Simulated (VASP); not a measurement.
# Os(0001), layer by layer

A slab of 8 layers with Os(0001) faces, relaxed. A PBE calculation by VASP (a plane-wave cutoff of 320 eV and 12 × 12 × 1 k-points). The map gives each layer's density of states an atom. Energies come in steps of 0.2 eV.

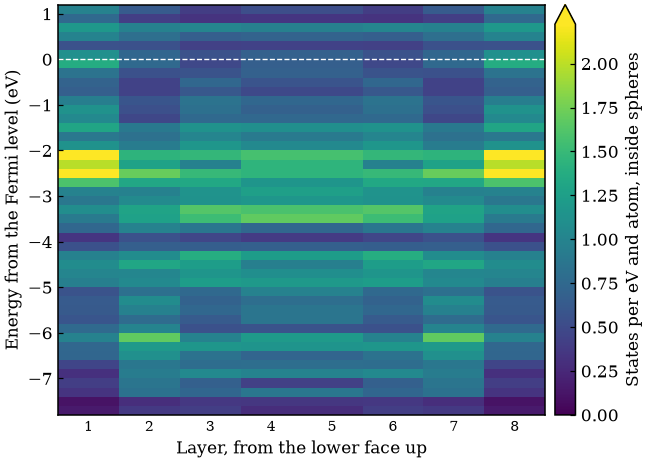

On average between −2 and 0 eV the outermost layers have 1.0 states per eV and atom, the middle layer 0.76. Between 0 and 1 eV the outermost layers have 0.92 states per eV and atom on average, the middle layer 0.62. Spin–orbit coupling is left out.

Cost of the run (VASP, SCF, PBE, Os, 8 atoms, k-mesh 12×12×1, cutoff 320 eV): 20 s of wall time on 4 MPI ranks of Intel Xeon 6975P-C (Granite Rapids), shared host.
